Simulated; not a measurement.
# Zr2N: from a guess to a relaxed structure, part 2 of 3

The task: take a trial cell of Zr2N to zero force and stress.

DFT PBE, scalar-relativistic, plane waves, PAW. Earlier steps stand in the parts before.

## (3) Coarse relaxation

The input, input.yaml:

```yaml
crystal:
  lattice:
    - [4.41398841, 0.0, 0.0]
    - [0.0, 2.00068394, 2.81192554]
    - [0.0, -2.00068394, 2.81192554]
  atoms:
    - { symbol: Zr, position: [0.0, 0.33249027, 0.33249027] }
    - { symbol: Zr, position: [0.5, 0.22641617, 0.22641617] }
    - { symbol: "N", position: [0.5, 0.70372777, 0.70372777] }
basis:
  ecutwfc: 420
kpoints:
  mp_grid: { grid: [4, 6, 6] }
hamiltonian:
  xc: pbe
scf:
  occupations: { method: gaussian, width: 0.1 }
  lower_state_search: "off"
output:
  forces: true
  stress: true
  eigenvalues: true
relax:
  adjacent_minimum: "off"
  f_tol: 0.04
  max_steps: 70
  cell: { stress_tol: 0.4 }
```

The run is started by

```console
> dft run input.yaml --threads 1 --pin off --max-ram 2560MiB --backend cpu --events-out ev --progress --plain --runs-dir out
```

What it wrote:

```text
Warning: RAYON_NUM_THREADS=1 ignored (pool sized by the plan → 1); use --threads N
Engine: dft, x86_64-unknown-linux-gnu
Pseudopotentials: kind: paw
Pseudopotential: Zr, paw, valence charge 12, recommended cutoff 420 eV (normal), Zr.paw
Pseudopotential: N, paw, valence charge 5, recommended cutoff 420 eV (normal), N.paw
Functional definition: PBE
  parameter kappa = 0.804
  parameter beta = 0.06672455060314922
  exchange = pbe_x(kappa = kappa, mu = beta*pi^2/3)
  correlation = pbe_c(beta = beta)
Crystal: 3 atoms, lattice volume = 49.664 Å³
Basis set: ecut = 420 eV, 969 PW (Γ), exchange–correlation on 60×48×48 points (8 copies of the dense FFT grid, shifted against one another)
Bands: 19, of which v1, the nominal top of the filled ones, is band 15 counted from 1 (14 counted from 0)
Symmetry: 4 space group operations
Space group: Amm2 (ITA 38), of the structure as read, at distance tolerance 3.7e-5 Å
k-points: 39 of 144 (time reversal used)
Non-local potential: Zr, projectors of the file, l = 0: 3, l = 1: 2, l = 2: 2, l = 3: 2
Non-local potential: N, projectors of the file, l = 0: 2, l = 1: 2, l = 2: 1
PAW form: soft (Blöchl's): semilocal exchange-correlation on the pseudo side does not see the compensation charge
PAW one-centre angular grid: Zr, 590 points (default); XC on 64 Gauss nodes
PAW one-centre angular grid: N, 110 points (default); XC on 64 Gauss nodes
Initial density: superposition of atomic densities (neutral atoms: chi_scale 0, normalization atom), corrected by the library's trained network
Initial wavefunctions: pseudopotential atomic-orbital guess
Functional: x = pbe(κ = 0.804, μ = 0.2195149727645171), c = pbe(β = 0.06672455060314922)
SCF iter   1: F=—  HF=-8748.139157 eV  |F-HF|=—  |Δ(HF+E_count)|=         —  Δρ=1.85e-2  dr2=1.09e-1  ethr=1.77e-3  ⟨swp⟩=4.7  Hψ=3405  notcnv=0
preconditioner: auto → Kerker (q_TF=auto, 2.494 Å⁻¹)  [metal: Δε(μ)=0.021 eV  Ē_g=6.421 eV  σ=0.100 eV  W_gap=0.12  n_scr=16 (ndim 8)  ℏωp=19.0 eV  f_vac=0.000  D(μ)=3.30/eV (n_scr^D=36)]
SCF iter   2: F=—  HF=-8748.124972 eV  |F-HF|=—  |Δ(HF+E_count)|=   1.42e-2  Δρ=1.03e-2  dr2=3.37e-2  ethr=3.75e-4  ⟨swp⟩=1.0  Hψ=1053  notcnv=0
SCF iter   3: F=—  HF=-8748.120266 eV  |F-HF|=—  |Δ(HF+E_count)|=   4.71e-3  Δρ=1.10e-3  dr2=5.65e-4  ethr=1.16e-4  ⟨swp⟩=2.5  Hψ=1169  notcnv=0
SCF iter   4: F=—  HF=-8748.120283 eV  |F-HF|=—  |Δ(HF+E_count)|=   1.64e-5  Δρ=2.69e-4  dr2=5.26e-5  ethr=1.95e-6  ⟨swp⟩=1.9  Hψ=1102  notcnv=0
SCF iter   5: F=—  HF=-8748.120308 eV  |F-HF|=—  |Δ(HF+E_count)|=   2.55e-5  Δρ=6.62e-5  dr2=2.71e-6  ethr=1.81e-7  ⟨swp⟩=2.4  Hψ=1161  notcnv=0
SCF iter   6: F=—  HF=-8748.120308 eV  |F-HF|=—  |Δ(HF+E_count)|=   1.85e-7  Δρ=1.68e-5  dr2=1.67e-7  ethr=9.34e-9  ⟨swp⟩=2.4  Hψ=1098  notcnv=0
SCF iter   7: F=-8748.120309 eV  HF=-8748.120309 eV  |F-HF|=1.59e-9  |Δ(HF+E_count)|=   4.04e-8  Δρ=4.14e-6  dr2=8.36e-9  ethr=3.45e-10  ⟨swp⟩=4.7  Hψ=2622  notcnv=0
SCF 1 converged in 7 iterations: F = -8748.120309 eV  dr2 = 8.36e-9
relax step   1: F+E_penalty+E_count = -8748.12030853 eV  Δ(F+E_penalty+E_count) = +0.000e0 eV  max|allowed force component| = 3.139e0 eV/Å  Δτ_max = 0.0000 Å  P = +31.187 GPa  Ω = 49.664 Å³  (7 SCF iters, dr2 threshold 1.00e-7 eV, accepted)
Crystal: 3 atoms, lattice volume = 52.499 Å³
Basis set: ecut = 420 eV, 1029 PW (Γ), exchange–correlation on 60×48×48 points (8 copies of the dense FFT grid, shifted against one another)
Initial density: handed on by an earlier stage of this run
Initial wavefunctions: those handed on with the density
iter 1 solved again at ethr=1.07e-3 eV; its pass at ethr=3.10e-3 eV (dr2=3.10e-1 eV) is discarded
SCF iter   1: F=—  HF=-8749.698187 eV  |F-HF|=—  |Δ(HF+E_count)|=         —  Δρ=1.87e-2  dr2=3.13e-1  ethr=1.07e-3  ⟨swp⟩=1.0  Hψ=4646  notcnv=0
preconditioner: auto → Kerker (q_TF=auto, 2.471 Å⁻¹)  [metal: Δε(μ)=0.094 eV  Ē_g=6.196 eV  σ=0.100 eV  W_gap=0.46  n_scr=16 (ndim 8)  ℏωp=18.5 eV  f_vac=0.000  D(μ)=2.13/eV (n_scr^D=20)]
SCF iter   2: F=—  HF=-8749.640545 eV  |F-HF|=—  |Δ(HF+E_count)|=   5.76e-2  Δρ=9.90e-3  dr2=8.62e-2  ethr=1.07e-3  ⟨swp⟩=1.6  Hψ=773  notcnv=0
SCF iter   3: F=—  HF=-8749.618887 eV  |F-HF|=—  |Δ(HF+E_count)|=   2.17e-2  Δρ=1.76e-3  dr2=1.98e-3  ethr=2.97e-4  ⟨swp⟩=2.1  Hψ=1056  notcnv=0
SCF iter   4: F=—  HF=-8749.618664 eV  |F-HF|=—  |Δ(HF+E_count)|=   2.24e-4  Δρ=4.43e-4  dr2=1.39e-4  ethr=6.84e-6  ⟨swp⟩=2.4  Hψ=1110  notcnv=0
SCF iter   5: F=—  HF=-8749.618603 eV  |F-HF|=—  |Δ(HF+E_count)|=   6.03e-5  Δρ=1.39e-4  dr2=1.35e-5  ethr=4.81e-7  ⟨swp⟩=1.9  Hψ=1032  notcnv=0
SCF iter   6: F=—  HF=-8749.618605 eV  |F-HF|=—  |Δ(HF+E_count)|=   1.84e-6  Δρ=3.42e-5  dr2=7.60e-7  ethr=4.64e-8  ⟨swp⟩=1.9  Hψ=984  notcnv=0
SCF iter   7: F=-8749.618605 eV  HF=-8749.618605 eV  |F-HF|=9.76e-9  |Δ(HF+E_count)|=   6.52e-8  Δρ=8.22e-6  dr2=4.75e-8  ethr=1.03e-9  ⟨swp⟩=4.8  Hψ=3091  notcnv=0
SCF 2 converged in 7 iterations: F = -8749.618605 eV  dr2 = 4.75e-8
relax step   2: F+E_penalty+E_count = -8749.61860519 eV  Δ(F+E_penalty+E_count) = -1.498e0 eV  max|allowed force component| = 2.631e0 eV/Å  Δτ_max = 0.0923 Å  P = +14.594 GPa  Ω = 52.499 Å³  energy of the carried Pulay correction = -4.154e-3 eV  (7 SCF iters, dr2 threshold 3.00e-7 eV, accepted)
Crystal: 3 atoms, lattice volume = 53.167 Å³
Basis set: ecut = 420 eV, 1027 PW (Γ), exchange–correlation on 60×48×48 points (8 copies of the dense FFT grid, shifted against one another)
iter 1 solved again at ethr=1.76e-3 eV; its pass at ethr=3.10e-3 eV (dr2=5.10e-1 eV) is discarded
SCF iter   1: F=—  HF=-8751.106004 eV  |F-HF|=—  |Δ(HF+E_count)|=         —  Δρ=2.63e-2  dr2=5.13e-1  ethr=1.76e-3  ⟨swp⟩=1.0  Hψ=5050  notcnv=0
preconditioner: auto → Kerker (q_TF=auto, 2.466 Å⁻¹)  [metal: Δε(μ)=0.006 eV  Ē_g=6.212 eV  σ=0.100 eV  W_gap=0.04  n_scr=16 (ndim 8)  ℏωp=18.4 eV  f_vac=0.000  D(μ)=3.43/eV (n_scr^D=36)]
SCF iter   2: F=—  HF=-8751.020747 eV  |F-HF|=—  |Δ(HF+E_count)|=   8.53e-2  Δρ=1.29e-2  dr2=8.72e-2  ethr=1.76e-3  ⟨swp⟩=2.2  Hψ=949  notcnv=0
SCF iter   3: F=—  HF=-8751.002609 eV  |F-HF|=—  |Δ(HF+E_count)|=   1.81e-2  Δρ=3.80e-3  dr2=7.16e-3  ethr=3.01e-4  ⟨swp⟩=2.1  Hψ=928  notcnv=0
SCF iter   4: F=—  HF=-8751.001326 eV  |F-HF|=—  |Δ(HF+E_count)|=   1.28e-3  Δρ=8.02e-4  dr2=3.62e-4  ethr=2.47e-5  ⟨swp⟩=2.3  Hψ=1000  notcnv=0
SCF iter   5: F=—  HF=-8751.001309 eV  |F-HF|=—  |Δ(HF+E_count)|=   1.67e-5  Δρ=1.83e-4  dr2=1.94e-5  ethr=1.25e-6  ⟨swp⟩=2.6  Hψ=1092  notcnv=0
SCF iter   6: F=—  HF=-8751.001207 eV  |F-HF|=—  |Δ(HF+E_count)|=   1.02e-4  Δρ=3.84e-5  dr2=1.05e-6  ethr=6.68e-8  ⟨swp⟩=2.2  Hψ=1169  notcnv=0
SCF iter   7: F=-8751.001207 eV  HF=-8751.001207 eV  |F-HF|=5.76e-9  |Δ(HF+E_count)|=   6.38e-8  Δρ=8.34e-6  dr2=4.73e-8  ethr=1.03e-9  ⟨swp⟩=5.3  Hψ=3423  notcnv=0
SCF 3 converged in 7 iterations: F = -8751.001207 eV  dr2 = 4.73e-8
relax step   3: F+E_penalty+E_count = -8751.00120729 eV  Δ(F+E_penalty+E_count) = -1.383e0 eV  max|allowed force component| = 2.209e0 eV/Å  Δτ_max = 0.1977 Å  P = +4.229 GPa  Ω = 53.167 Å³  energy of the carried Pulay correction = -5.100e-3 eV  (7 SCF iters, dr2 threshold 3.00e-7 eV, accepted)
[... from here on, the SCF cycles and remarks between the steps are left out ...]
relax step   4: F+E_penalty+E_count = -8752.01067260 eV  Δ(F+E_penalty+E_count) = -1.009e0 eV  max|allowed force component| = 2.452e0 eV/Å  Δτ_max = 0.1922 Å  P = +1.290 GPa  Ω = 52.446 Å³  energy of the carried Pulay correction = -4.079e-3 eV  (7 SCF iters, dr2 threshold 3.00e-7 eV, accepted)
relax step   5: F+E_penalty+E_count = -8752.89773529 eV  Δ(F+E_penalty+E_count) = -8.871e-1 eV  max|allowed force component| = 2.871e0 eV/Å  Δτ_max = 0.1952 Å  P = +1.766 GPa  Ω = 51.740 Å³  energy of the carried Pulay correction = -3.065e-3 eV  (7 SCF iters, dr2 threshold 3.00e-7 eV, accepted)
relax step   6: F+E_penalty+E_count = -8753.61192408 eV  Δ(F+E_penalty+E_count) = -7.142e-1 eV  max|allowed force component| = 2.588e0 eV/Å  Δτ_max = 0.1951 Å  P = +2.341 GPa  Ω = 51.219 Å³  energy of the carried Pulay correction = -2.308e-3 eV  (7 SCF iters, dr2 threshold 3.00e-7 eV, accepted)
relax step   7: F+E_penalty+E_count = -8754.26281695 eV  Δ(F+E_penalty+E_count) = -6.509e-1 eV  max|allowed force component| = 1.895e0 eV/Å  Δτ_max = 0.2000 Å  P = +0.470 GPa  Ω = 50.271 Å³  energy of the carried Pulay correction = -9.093e-4 eV  (7 SCF iters, dr2 threshold 3.00e-7 eV, accepted)
relax step   8: F+E_penalty+E_count = -8754.86466540 eV  Δ(F+E_penalty+E_count) = -6.018e-1 eV  max|allowed force component| = 1.566e0 eV/Å  Δτ_max = 0.2000 Å  P = +1.622 GPa  Ω = 47.993 Å³  energy of the carried Pulay correction = +2.563e-3 eV  (7 SCF iters, dr2 threshold 3.00e-7 eV, accepted)
relax step   9: F+E_penalty+E_count = -8755.09806630 eV  Δ(F+E_penalty+E_count) = -2.334e-1 eV  max|allowed force component| = 1.942e-1 eV/Å  Δτ_max = 0.2000 Å  P = +1.250 GPa  Ω = 47.648 Å³  energy of the carried Pulay correction = +3.102e-3 eV  (6 SCF iters, dr2 threshold 3.00e-7 eV, accepted)
relax step  10: F+E_penalty+E_count = -8755.12301710 eV  Δ(F+E_penalty+E_count) = -2.495e-2 eV  max|allowed force component| = 5.876e-2 eV/Å  Δτ_max = 0.0181 Å  P = +0.425 GPa  Ω = 47.847 Å³  energy of the carried Pulay correction = +2.791e-3 eV  (6 SCF iters, dr2 threshold 3.00e-7 eV, accepted)
relax step  11: F+E_penalty+E_count = -8755.15051531 eV  Δ(F+E_penalty+E_count) = -2.750e-2 eV  max|allowed force component| = 9.863e-2 eV/Å  Δτ_max = 0.0097 Å  P = +1.787 GPa  Ω = 47.582 Å³  energy of the carried Pulay correction = +3.206e-3 eV  (6 SCF iters, dr2 threshold 3.00e-7 eV, accepted)
relax step  12: F+E_penalty+E_count = -8755.15375532 eV  Δ(F+E_penalty+E_count) = -3.240e-3 eV  max|allowed force component| = 6.295e-3 eV/Å  Δτ_max = 0.0088 Å  P = +0.093 GPa  Ω = 48.052 Å³  energy of the carried Pulay correction = +2.471e-3 eV  (6 SCF iters, dr2 threshold 3.00e-7 eV, accepted)
relax step  13: F+E_penalty+E_count = -8755.15367088 eV  Δ(F+E_penalty+E_count) = +8.444e-5 eV  max|allowed force component| = 3.277e-4 eV/Å  Δτ_max = 0.0006 Å  P = -0.130 GPa  Ω = 48.088 Å³  energy of the carried Pulay correction = +2.414e-3 eV  (6 SCF iters, dr2 threshold 3.00e-7 eV, rejected (line search))
relax step  14: F+E_penalty+E_count = -8755.15390938 eV  Δ(F+E_penalty+E_count) = -1.541e-4 eV  max|allowed force component| = 2.904e-3 eV/Å  Δτ_max = 0.0009 Å  P = +0.017 GPa  Ω = 48.061 Å³  energy of the carried Pulay correction = +2.455e-3 eV  (6 SCF iters, accepted)
relax step  15: F+E_penalty+E_count = -8755.17373337 eV  Δ(F+E_penalty+E_count) = -1.982e-2 eV  max|allowed force component| = 2.903e-3 eV/Å  Δτ_max = 0.0000 Å  P = +0.354 GPa  Ω = 48.061 Å³  stress off target by 1.00e0 GPa  SCF on the basis re-selected at this cell (its energy is not comparable with the rows above)  (6 SCF iters)
relax step  16: F+E_penalty+E_count = -8755.17433135 eV  Δ(F+E_penalty+E_count) = -5.980e-4 eV  max|allowed force component| = 2.970e-4 eV/Å  Δτ_max = 0.0003 Å  P = +0.006 GPa  Ω = 48.161 Å³  energy of the carried Pulay correction = -1.161e-4 eV  (6 SCF iters, dr2 threshold 3.00e-7 eV, accepted)
iter 1 solved again at ethr=6.56e-8 eV; its pass at ethr=3.10e-3 eV (dr2=1.90e-5 eV) is discarded
SCF iter   1: F=—  HF=-8755.174332 eV  |F-HF|=—  |Δ(HF+E_count)|=         —  Δρ=1.80e-5  dr2=1.98e-8  ethr=6.56e-8  ⟨swp⟩=3.2  Hψ=5135  notcnv=0
preconditioner: auto → none  [insulator: Δε(μ)=0.153 eV  Ē_g=7.064 eV  σ=0.100 eV  W_gap=0.69  n_scr=14 (ndim 8)  ℏωp=19.3 eV  f_vac=0.000  D(μ)=1.33/eV (n_scr^D=6)  ε∞_Penn≈8.5]
SCF iter   2: F=—  HF=-8755.174468 eV  |F-HF|=—  |Δ(HF+E_count)|=   1.36e-4  Δρ=9.36e-6  dr2=9.73e-9  ethr=6.84e-11  ⟨swp⟩=3.1  Hψ=1476  notcnv=0
iter 3 did not close the SCF: its close was put off for the readings that it lacked (scf_convergence_deferred on its scf_iter line)
SCF iter   3: F=-8755.174468 eV  HF=-8755.174468 eV  |F-HF|=5.74e-9  |Δ(HF+E_count)|=   1.58e-8  Δρ=4.38e-6  dr2=1.01e-9  ethr=3.35e-11  ⟨swp⟩=2.0  Hψ=943  notcnv=0
iter 4 did not close the SCF: its close was put off for the readings that it lacked (scf_convergence_deferred on its scf_iter line)
SCF iter   4: F=-8755.174468 eV  HF=-8755.174468 eV  |F-HF|=1.26e-10  |Δ(HF+E_count)|=   5.78e-9  Δρ=6.38e-7  dr2=2.21e-11  ethr=3.47e-12  ⟨swp⟩=2.1  Hψ=1064  notcnv=0
iter 5 did not close the SCF: its close was put off for the readings that it lacked (scf_convergence_deferred on its scf_iter line)
SCF iter   5: F=-8755.174468 eV  HF=-8755.174468 eV  |F-HF|=1.82e-12  |Δ(HF+E_count)|=  1.31e-10  Δρ=1.06e-7  dr2=2.17e-12  ethr=1.00e-12  ⟨swp⟩=1.0  Hψ=741  notcnv=0
iter 6 did not close the SCF: its close was put off for the readings that it lacked (scf_convergence_deferred on its scf_iter line)
SCF iter   6: F=-8755.174468 eV  HF=-8755.174468 eV  |F-HF|=1.82e-12  |Δ(HF+E_count)|=    0.00e0  Δρ=3.59e-8  dr2=3.06e-13  ethr=1.00e-12  ⟨swp⟩=1.0  Hψ=741  notcnv=0
SCF iter   7: F=-8755.174468 eV  HF=-8755.174468 eV  |F-HF|=3.64e-12  |Δ(HF+E_count)|=    0.00e0  Δρ=1.88e-8  dr2=8.52e-14  ethr=1.00e-12  ⟨swp⟩=1.5  Hψ=1659  notcnv=0
SCF 17 converged in 7 iterations: F = -8755.174468 eV  dr2 = 8.52e-14
relax step  17: F+E_penalty+E_count = -8755.17446809 eV  Δ(F+E_penalty+E_count) = -1.367e-4 eV  max|allowed force component| = 3.006e-4 eV/Å  Δτ_max = 0.0000 Å  P = +0.010 GPa  Ω = 48.161 Å³  stress off target by 4.89e-2 GPa  SCF on the basis re-selected at this cell (its energy is not comparable with the rows above)  (7 SCF iters)
basis re-selected at this cell: Δ(F+E_penalty+E_count) = -1.367e-4 eV, ΔP = +0.004 GPa vs the last step (what re-selecting the basis moved, of the pressure what is left beyond the Pulay correction that the steps carried, after the strain that the cell walked since its last selection, with what the two solves' SCF thresholds leave and, on support functions, any second-order correction that the steps lacked; it is no measure of the basis error at this ecutwfc). This SCF's stress stands 4.89e-2 GPa from its target on what of the cell is left free (relax.cell.stress_tol is 4.00e-1 GPa) and its largest allowed force component is 3.01e-4 eV/Å (relax.f_tol is 4.00e-2 eV/Å): within both
SCF converged after 7 iterations
Free energy (F): -8755.174468 eV
Harris-Foulkes:  -8755.174468 eV  (|F-HF|=3.64e-12)
Internal energy: -8755.167839 eV  (E = F + TS)
E sigma→0 (E₀):  -8755.171154 eV
Entropy (-TS):   -0.006629 eV (-2.210 meV/atom)
Fermi energy:    15.164710 eV
--- Per-component energies (eV) ---
  E_band       = -138.831739
  E_kinetic    = 799.475533
  E_local      = -1345.504259  (includes V_loc(G=0)·N_el)
  E_nonlocal   = 203.388996
  E_hartree    = 421.778774
  E_xc         = -385.422118
  E_vxc        = -460.990353  (∫ρ·V_xc dr)
  E_paw        = -6034.478754  (= ΣΔE_a)
  E_vpaw       = -178.759343  (= ΣTr[D̂ρ^β])
  E_aug_tail   = 0.000139  (compensation charges beyond the density's cutoff)
  E_ewald      = -2414.406150
  E_smearing   = -0.006629  (= −TS)
  E_closure    = -0.000000  (closes the sum)
  Σ components = -8755.174468   (vs F -8755.174468, Δ=0.00e0)
--- Forces (eV/Å), atoms counted from 1 ---
  atom   1  Zr    -0.00000000     0.00000000    -0.00011664
  atom   2  Zr     0.00000000    -0.00000000     0.00030060
  atom   3  N     -0.00000000     0.00000000    -0.00018397
  max |Σ_I F_I| component: 5.54e-9 eV/Å
--- Stress (GPa, compression-positive) ---
       -0.005152      -0.000000       0.000000
       -0.000000       0.048912      -0.000000
        0.000000      -0.000000      -0.012637
  P = ⅓ Tr σ = 0.0104 GPa (0.104 kbar)
--- Band table (eV; the first three rows and the last of 39) ---
  k-point 0: bands = ["-33.7700", "-33.3103", "-12.0933", "-11.7362", "-11.7356", "-11.1989", "-11.1166", "-11.1165", "-0.2323", "10.8324", "12.2642", "12.6440", "12.7662", "12.7678", "15.6916", "15.6958", "16.1149", "17.5502", "18.0354"]
  k-point 1: bands = ["-33.7553", "-33.3063", "-12.0284", "-11.8671", "-11.7050", "-11.2461", "-11.2445", "-11.1211", "0.0553", "11.0070", "11.6406", "11.9712", "12.0786", "13.7911", "15.4053", "15.9514", "16.5899", "18.0234", "18.4245"]
  k-point 2: bands = ["-33.7252", "-33.2988", "-12.1219", "-11.8599", "-11.6389", "-11.4871", "-11.3791", "-11.1342", "0.6592", "9.7555", "10.8823", "11.7053", "12.6187", "14.7347", "14.9124", "16.6927", "17.4727", "17.6468", "17.8343"]
  k-point 38: bands = ["-33.6702", "-33.2592", "-12.0880", "-12.0880", "-11.6752", "-11.5501", "-11.5476", "-11.5475", "0.8020", "10.3336", "10.9753", "10.9784", "13.6552", "14.3826", "14.3848", "17.4467", "17.6146", "17.6147", "20.0467"]
--- Relaxed structure (15 steps of the walk, 14 accepted, 2 SCFs on fresh bases) ---
  F+E_penalty+E_count = -8755.17446809 eV   max|allowed force component| = 3.006e-4 eV/Å   (the final SCF, on the basis selected at the relaxed cell)
  cell:  # Å, volume = 48.1606 Å³
    - [4.467638162751061, -4.222897994542639e-17, -7.053808817962563e-32]
    - [-1.9140703176290594e-17, 2.3211749132670696, 2.3220732793967604]
    - [1.91407031762905e-17, -2.3211749132670696, 2.3220732793967604]
  atoms:
    - { symbol: Zr, position: [1.9084662842789378e-33, 0.5875465009310225, 0.5875465009310225] }
    - { symbol: Zr, position: [0.49999999999999994, 0.08754089838341521, 0.08754089838341521] }
    - { symbol: N, position: [0.49999999999999994, 0.5875468106855622, 0.5875468106855622] }
```

Wall time 25 s (1 thread of AMD EPYC 9R45 (Zen 5), shared host); peak memory 0.4 GiB.

The steps of the relaxation:

```csv
step,energy from step 1 (eV/cell),largest force component (eV/Å),pressure (GPa),volume (Å³)
1,0.0000,3.1387,31.19,49.66
2,-1.4983,2.6315,14.59,52.50
3,-2.8809,2.2087,4.23,53.17
4,-3.8904,2.4525,1.29,52.45
5,-4.7774,2.8708,1.77,51.74
6,-5.4916,2.5876,2.34,51.22
7,-6.1425,1.8953,0.47,50.27
8,-6.7444,1.5660,1.62,47.99
9,-6.9778,0.1942,1.25,47.65
10,-7.0027,0.0588,0.43,47.85
11,-7.0302,0.0986,1.79,47.58
12,-7.0334,0.0063,0.09,48.05
13,-7.0334,0.0003,-0.13,48.09
14,-7.0336,0.0029,0.02,48.06
15,-7.0534,0.0029,0.35,48.06
16,-7.0540,0.0003,0.01,48.16
17,-7.0542,0.0003,0.01,48.16
```

Step 1 is the start. Steps 15, 17 each repeat the geometry before them on a plane-wave basis chosen anew, so the energy can jump there without any move. Step 13 was tried and not accepted.

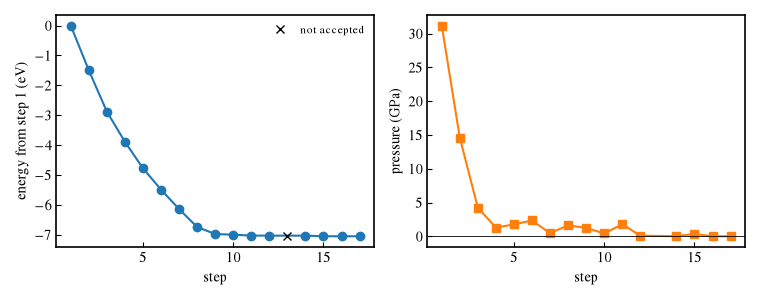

Energy and pressure along the relaxation.

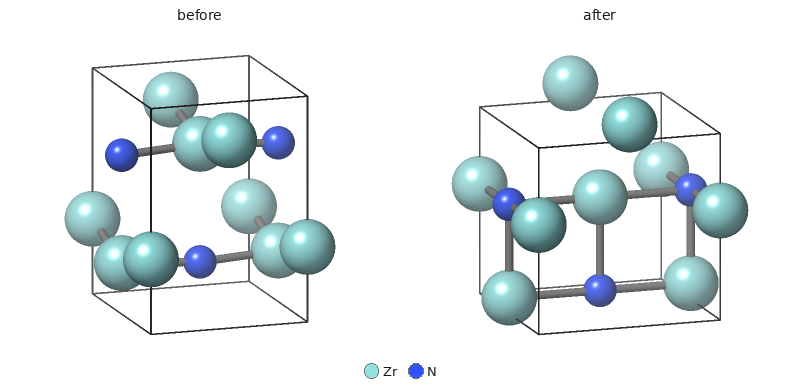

The structure before (left) and after (right) the relaxation, drawn at the same scale.

Lengths and angles in the start's conventional setting:

|  | before | after | change |
| --- | --- | --- | --- |
| a (Å) | 4.414 | 4.468 | +1.2 % |
| b (Å) | 4.001 | 4.642 | +16.0 % |
| c (Å) | 5.624 | 4.644 | -17.4 % |
| volume (Å³/atom) | 16.55 | 16.05 | -3.0 % |
| shortest distance (Å) | 2.005 | 2.234 | +11.4 % |
| space group (0.01 Å) | Amm2 | P4/mmm | changed |

## (4) Spin check on a coarse mesh

The input, input.yaml:

```yaml
crystal:
  lattice:
    - [3.2832723452, 0.0, 0.0]
    - [0.0, 3.2832723452, 0.0]
    - [0.0, 0.0, 4.4676381628]
  atoms:
    - { symbol: Zr, position: [0.5, 0.5, 0.0], spin: 1.0 }
    - { symbol: Zr, position: [0.0, 0.0, 0.5], spin: 1.0 }
    - { symbol: "N", position: [0.5, 0.5, 0.5] }
basis:
  ecutwfc: 420
kpoints:
  mp_grid: { grid: [6, 6, 4] }
hamiltonian:
  xc: pbe
scf:
  occupations: { method: gaussian, width: 0.1 }
  lower_state_search: "off"
output:
  forces: true
  stress: true
  eigenvalues: true
  populations: true
magnetization:
  spin_polarized: true
```

The run is started by

```console
> dft run input.yaml --threads 1 --pin off --max-ram 2560MiB --backend cpu --events-out ev --progress --plain --runs-dir out
```

What it wrote (excerpt; [...] marks lines left out):

```text
[...]
SCF converged after 15 iterations
Magnetization: 0.0000 μB (14.5000 up, 14.5000 down)
Absolute magnetization: 0.0000 μB (∫|ρ↑−ρ↓|, with the PAW one-centre terms)
Spin contamination: 0.0000 ħ² per cell (⟨S²⟩ above its minimum at these occupations)
Per-site moments (μB) at R_I (Å): [(5.700836229529411e-7, 0.9214503710775), (-2.437347377172721e-7, 0.9576699576564365), (4.273405767138801e-7, 0.9214503710775)]
[...]
        0.018138       0.000000       0.000000
        0.000000       0.018138       0.000000
        0.000000       0.000000      -0.005148
  P = ⅓ Tr σ = 0.0104 GPa (0.104 kbar)
--- Band table (eV; the first three rows and the last of 60) ---
[... band rows left out ...]
[...]
--- Löwdin populations: 3 sites ---
  site symbol       q [e]    m [muB]
     0     Zr     11.6513     0.0000
     1     Zr     11.5082    -0.0000
     2      N      5.6909     0.0000
  spilling = 0.005159 (of n_electrons = 29.000000)
```

Wall time 2.4 s (1 thread of AMD EPYC 9R45 (Zen 5), shared host); peak memory 0.38 GiB.

By site:

```csv
atom,Löwdin electrons
Zr1,11.65
Zr2,11.51
N3,5.69
```

The same cell is solved with trial moments on Zr. The largest site moment that stays is 0.00 μB and the cell's total 0.00 μB. The workflow keeps spin only above 0.25 μB on a site, so the next run goes without spin.

(Part 2 of 3 ends here.)
